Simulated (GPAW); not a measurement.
# Eigenchannels: one Al atom in a Mg chain

The transmission of one Al atom in a Mg chain is taken apart here into eigenchannels, independent ways through the junction (PBE in GPAW, DZP basis). They are numbered by size at each energy, so that one number can stand for different waves at different energies. The atoms stand where they were built, without relaxation. Both spins are treated alike.

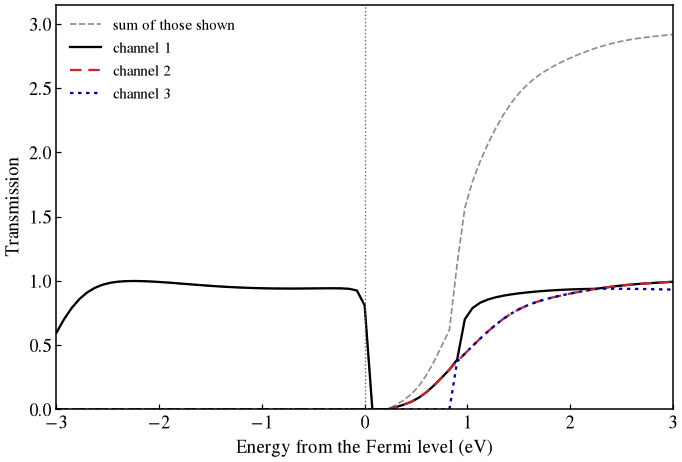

At the Fermi level channel 1, channel 2 and channel 3 pass 0.81, 0.00 and 0.00 of an electron wave for each spin; at low temperature practically all the current takes one of them. In this window channel 2 passes more than a tenth only from 0.60 eV on. The leads are straight, evenly spaced chains, which a free chain of such atoms needn't be.

Unless a measurement is named, the values are calculated.

The run (GPAW, transmission, PBE, LCAO, Mg10Al, 11 atoms, k-mesh 1×1×3, basis dzp, transverse mesh 1×1) took 42 s on 1 thread of Arm Neoverse V2, shared host.
